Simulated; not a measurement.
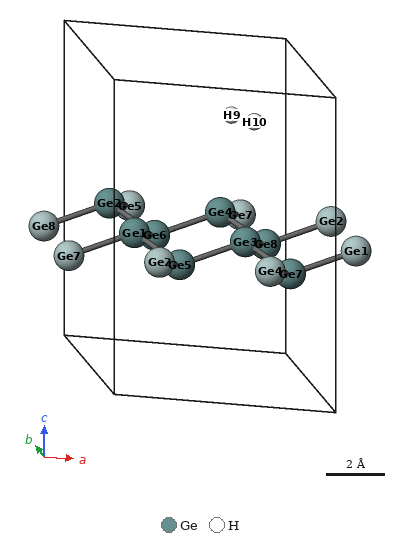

**Figure 1.** The structure (ball-and-stick view of the cell of the calculation, with the vacuum cut short, seen slightly off an axis; neighbours outside the cell are drawn fainter; atoms are numbered from 1 in the order of the input). An atom can appear more than once, as a periodic image.

## Mending a single-point calculation on Ge4H

System: Ge4H (slab, 10 atoms in the cell).
Method of run A: DFT, pbe96, dispersion d3bj, plane waves, PAW, PAW set soft_1.

Text and figures count atoms from 1; the logs count them from 0 in places.

## The input, run A
```yaml
crystal:
  lattice:
    - [8.045379068, 0.0, 0.0]
    - [-4.022689534, 6.967502656, 0.0]
    - [0.0, 0.0, 18.6842610241]
  atoms:
    - { symbol: Ge, position: [0.1666666667, 0.3333333333, 0.2507062505] }
    - { symbol: Ge, position: [0.1666666667, 0.8333333333, 0.2507062505] }
    - { symbol: Ge, position: [0.6666666667, 0.3333333333, 0.2507062505] }
    - { symbol: Ge, position: [0.6666666667, 0.8333333333, 0.2507062505] }
    - { symbol: Ge, position: [0.3333333333, 0.1666666667, 0.2140839284] }
    - { symbol: Ge, position: [0.3333333333, 0.6666666667, 0.2140839284] }
    - { symbol: Ge, position: [0.8333333333, 0.1666666667, 0.2140839284] }
    - { symbol: Ge, position: [0.8333333333, 0.6666666667, 0.2140839284] }
    - { symbol: H, position: [0.7076247022, 0.7923752978, 0.4433817861] }
    - { symbol: H, position: [0.7923752978, 0.7076247022, 0.4433817861] }
basis:
  ecutwfc: 420
kpoints:
  mp_grid: { grid: [6, 6, 1] }
hamiltonian:
  xc: pbe96
  pseudopotentials: { kind: paw, paw: { folder: soft_1 } }
  dispersion: d3bj
scf:
  occupations: { method: gaussian, width: 0.1 }
  max_iter: 60
output:
  forces: true
  eigenvalues: true
efield:
  axis: 3
  dipole_correction: true
  ramp_width: 0.04
```

Launched with:
```bash
dft run input.yaml --threads 2 --pin off --max-ram 6144MiB --backend cpu --events-out ev --progress --plain --runs-dir out
```

Hardware: 2 threads of Intel Xeon (Granite Rapids), 32 GiB of memory available, shared host.

## Output (run A)
```
Error: YAML parse error: error: line 22 column 7: hamiltonian.xc: unknown variant `pbe96`, expected one of `lda`, `lda-pw`, `pw92`, `pbe`, `pbesol`, `rpbe`, `revpbe`, `blyp`, `pbe0`, `revpbe0`, `b3lyp`, `b3lyp5`, `hse06`, `wpbeh`, `hiss`, `lc_wpbe`, `cam_b3lyp`, `hf`, `r2scan`, `r2scanh`, `r2scan0`, `r2scan50`
  --> <input>:22:7
   |
20 |   mp_grid: { grid: [6, 6, 1] }
21 | hamiltonian:
22 |   xc: pbe96
   |       ^ hamiltonian.xc: unknown variant `pbe96`, expected one of `lda`, `lda-pw`, `pw92`, `pbe`, `pbesol`, `rpbe`, `revpbe`, `blyp`, `pbe0`, `revpbe0`, `b3lyp`, `b3lyp5`, `hse06`, `wpbeh`, `hiss`, `lc_wpbe`, `cam_b3lyp`, `hf`, `r2scan`, `r2scanh`, `r2scan0`, `r2scan50`
23 |   pseudopotentials: { kind: paw, paw: { folder: soft_1 } }
24 |   dispersion: d3bj
   |
```

> What went wrong, and how is the input to be mended?

The input was spoiled on purpose: an unknown functional (`hamiltonian.xc`). The program refused the input: “YAML parse error: error: line 22 column 7: hamiltonian.xc: unknown variant `pbe96`, expected one of `lda`, `lda-pw`, `pw92`, `pbe`, `pbesol`, `rpbe`, `revpbe`, `blyp`, `pbe0`, `revpbe0`, `b3lyp`, `b3lyp5`, `hse06`, `wpbeh`, `hiss`, `lc_wpbe`, `cam_b3lyp`, `hf`, `r2scan`, `r2scanh`, `r2scan0`, `r2scan50` --> …”

A run of the same system that converges differs from this input as follows (lines with − go, lines with + come):
```diff
-  xc: pbe96
+  xc: pbe
-  max_iter: 60
```

## Output, shortened to warnings, some set-up lines, iterations and results (run B)
```
Basis set: ecut = 420 eV, 20493 PW (Γ), exchange–correlation on 108×108×250 points (8 copies of the dense FFT grid, shifted against one another)
Symmetry: 2 space group operations
k-points: 13 of 36 (time reversal used)
[...]
SCF iter   1: F=—  HF=-34388.337705 eV  |F-HF|=—  |Δ(HF+E_count)|=         —  Δρ=1.48e-2  dr2=2.62e0  ethr=2.27e-3  p=0.000 e·Å  D=1.56e-6 V/Å  ΔV_dip=-0.00 eV  …
SCF iter   2: F=—  HF=-34387.732008 eV  |F-HF|=—  |Δ(HF+E_count)|=   6.06e-1  Δρ=3.83e-3  dr2=2.20e-1  ethr=2.27e-3  p=-0.005 e·Å  D=-8.78e-4 V/Å  ΔV_dip=0.02 eV  …
SCF iter   3: F=—  HF=-34387.653356 eV  |F-HF|=—  |Δ(HF+E_count)|=   7.87e-2  Δρ=7.91e-4  dr2=8.70e-3  ethr=1.93e-4  p=0.001 e·Å  D=1.31e-4 V/Å  ΔV_dip=-0.00 eV  …
SCF iter   4: F=—  HF=-34387.650486 eV  |F-HF|=—  |Δ(HF+E_count)|=   2.87e-3  Δρ=1.36e-4  dr2=4.99e-4  ethr=7.63e-6  p=-0.007 e·Å  D=-1.17e-3 V/Å  ΔV_dip=0.02 eV  …
SCF iter   5: F=—  HF=-34387.650493 eV  |F-HF|=—  |Δ(HF+E_count)|=   6.47e-6  Δρ=7.32e-5  dr2=2.61e-4  ethr=4.37e-7  p=-0.001 e·Å  D=-2.13e-4 V/Å  ΔV_dip=0.00 eV  …
SCF iter   6: F=—  HF=-34387.650444 eV  |F-HF|=—  |Δ(HF+E_count)|=   4.88e-5  Δρ=2.09e-5  dr2=1.86e-5  ethr=2.29e-7  p=-0.003 e·Å  D=-5.05e-4 V/Å  ΔV_dip=0.01 eV  …
SCF iter   7: F=—  HF=-34387.650319 eV  |F-HF|=—  |Δ(HF+E_count)|=   1.25e-4  Δρ=6.18e-6  dr2=1.42e-6  ethr=1.63e-8  p=-0.004 e·Å  D=-6.27e-4 V/Å  ΔV_dip=0.01 eV  …
SCF iter   8: F=-34387.650319 eV  HF=-34387.650319 eV  |F-HF|=3.97e-8  |Δ(HF+E_count)|=   1.86e-7  Δρ=1.41e-6  dr2=1.63e-8  ethr=8.77e-11  p=-0.004 e·Å  D=-6.26e-4 V/Å  …
SCF 1 converged in 8 iterations: F = -34387.650319 eV  dr2 = 1.63e-8
SCF converged after 8 iterations
Free energy (F): -34387.650319 eV
Harris-Foulkes:  -34387.650319 eV  (|F-HF|=3.97e-8)
Internal energy: -34387.644068 eV  (E = F + TS)
E sigma→0 (E₀):  -34387.647194 eV
Entropy (-TS):   -0.006251 eV (-0.625 meV/atom)
Fermi energy:    -2.229174 eV
Dipole field:    D = -0.000635 V/Å  (p = -0.003674 e·Å, saw-weighted, corrected)
Work function:   Φ+ = 4.4812 eV   Φ− = 4.4694 eV
Levels:          The Fermi level and band energies are counted from a zero that moves with the ramp; work functions are not
--- Per-component energies (eV) ---
  E_band       = -2369.182936
  E_kinetic    = 753.115315
  E_local      = -67592.545249  (includes V_loc(G=0)·N_el)
  E_nonlocal   = 1729.021703
  E_hartree    = 32788.813913
  E_xc         = -583.467072
  E_vxc        = -532.425466  (∫ρ·V_xc dr)
  E_paw        = -16091.068556  (= ΣΔE_a)
  E_vpaw       = -2303.848691  (= ΣTr[D̂ρ^β])
  E_aug_tail   = -0.001368  (compensation charges beyond the density's cutoff)
  E_efield     = 0.000001  (sawtooth field / dipole correction)
  E_vefield    = -0.125247  (∫n·V_field dr)
  E_ewald      = 14609.779843
  E_disp       = -1.292599  (pairwise vdW)
  E_smearing   = -0.006251  (= −TS)
  E_closure    = 0.000000  (closes the sum)
  Σ components = -34387.650319   (vs F -34387.650319, Δ=0.00e0)
--- Forces (eV/Å), atoms counted from 1 ---
  atom   1  Ge    -0.00111683     0.00064480     0.00736352
  atom   2  Ge    -0.01268867    -0.00454987     0.00855635
  atom   3  Ge    -0.00240404     0.01326365     0.00855635
  atom   4  Ge     0.00560656    -0.00323695     0.01622143
  atom   5  Ge     0.00158156    -0.00091312     0.00371139
  atom   6  Ge     0.00485119     0.00084096     0.00025045
  atom   7  Ge     0.00169730    -0.00462174     0.00025045
  atom   8  Ge     0.00274894    -0.00158710    -0.00690915
  atom   9  H      4.02708006    -2.32503576    -0.02213201
  atom  10  H     -4.02734976     2.32519147    -0.01586420
  max |Σ_I F_I| component: 6.32e-6 eV/Å
```

## The two runs side by side

| quantity | run A | run B |
| --- | --- | --- |
| outcome | refused | converged |
| free energy per atom (eV) | – | −3438.7650 |
| gap on the mesh (eV) | – | 0.01 |
| work function (eV) | – | 4.48 |
| largest force (eV/Å) | – | 4.650 |
| SCF iterations | – | 8 |
| irreducible k-points | – | 13 |
| plane waves at Γ | – | 20493 |
